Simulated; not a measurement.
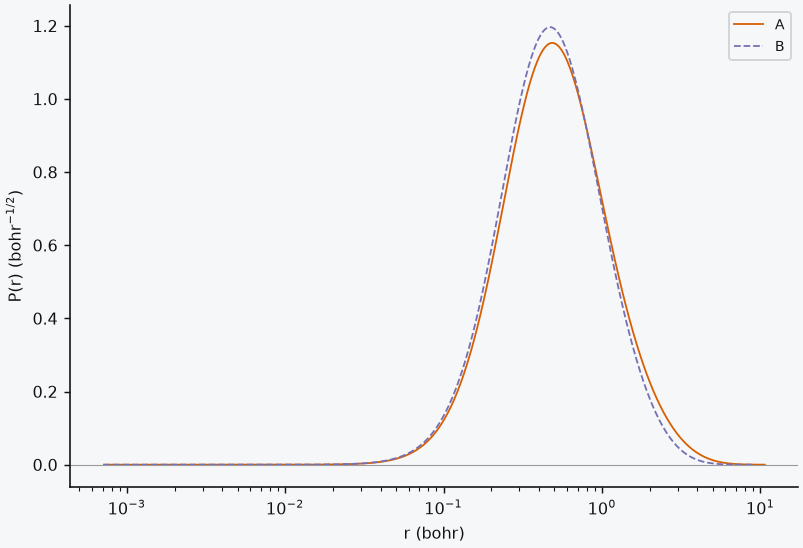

Two nuclei with the same 69 electrons, [Xe] 4f14 6s1 (high spin), were computed: Lu²⁺; Yb⁺. Theory: scalar-relativistic Kohn-Sham, LB94 model potential, spin-polarised, spherical densities, finite nucleus (computed with the in-house radial solver).

The plot shows P(r) = r R(r) of the 4f down orbital in both runs (large components where relativistic).

**Which curve belongs to which run?**

A is Yb⁺ (⟨r⟩ = 0.771 bohr, eigenvalue −17.4 eV); B is Lu²⁺ (⟨r⟩ = 0.710 bohr, eigenvalue −35.8 eV). The larger nuclear charge pulls the orbital in.

Time and hardware: of two timed runs behind this, the shorter took 10 s of wall time and the longer 11 s, on one thread (processor not recorded).
